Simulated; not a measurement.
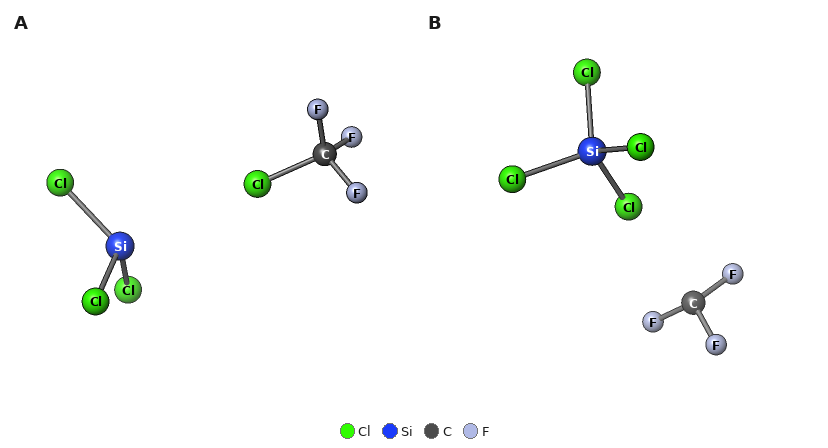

2 stationary structures of one formula. Charge 0, doublet. Geometries: PBE0-D4/def2-TZVP. Electronic energies: CCSD(T)/CBS (MP2 limit from def2-TZVPP and def2-QZVPP plus CCSD(T) − MP2), without zero-point energy. Each is one conformer, not always the lowest.

> Which is lowest in energy, and by how much?

B is lowest (a minimum); A lies 96.8 kJ/mol above it (a minimum).

Give E(B) − E(A) in kJ/mol at these levels too: B2PLYP (frozen core)/def2-TZVPP; UHF-CCSD(T) (frozen core)/def2-TZVPP; BLYP-D4/def2-TZVPP; CAM-B3LYP-D4/def2-TZVPP; B3LYP-D4/6-31G; direct RPA on PBE orbitals (frozen core)/def2-TZVPP; PBE0-D4/def2-TZVPP; B97M-V/def2-TZVPP.

```json
{"level": "B2PLYP (frozen core)/def2-TZVPP", "E(B) − E(A) (kJ/mol)": "−94.8"}
{"level": "UHF-CCSD(T) (frozen core)/def2-TZVPP", "E(B) − E(A) (kJ/mol)": "−94.8"}
{"level": "BLYP-D4/def2-TZVPP", "E(B) − E(A) (kJ/mol)": "−82.4"}
{"level": "CAM-B3LYP-D4/def2-TZVPP", "E(B) − E(A) (kJ/mol)": "−94.3"}
{"level": "B3LYP-D4/6-31G", "E(B) − E(A) (kJ/mol)": "−13.1"}
{"level": "direct RPA on PBE orbitals (frozen core)/def2-TZVPP", "E(B) − E(A) (kJ/mol)": "−88.3"}
{"level": "PBE0-D4/def2-TZVPP", "E(B) − E(A) (kJ/mol)": "−88.6"}
{"level": "B97M-V/def2-TZVPP", "E(B) − E(A) (kJ/mol)": "−90.5"}
```

Cost: 16 of the runs behind this (inputs of 9 atoms) needed 2.3 to 74 s of wall time each (median 5.1 s), on 4 threads of AMD EPYC 7R13, plus one NVIDIA H100 GPU for 14 of the runs. The hosts and some GPUs were shared, and the program was a development build.
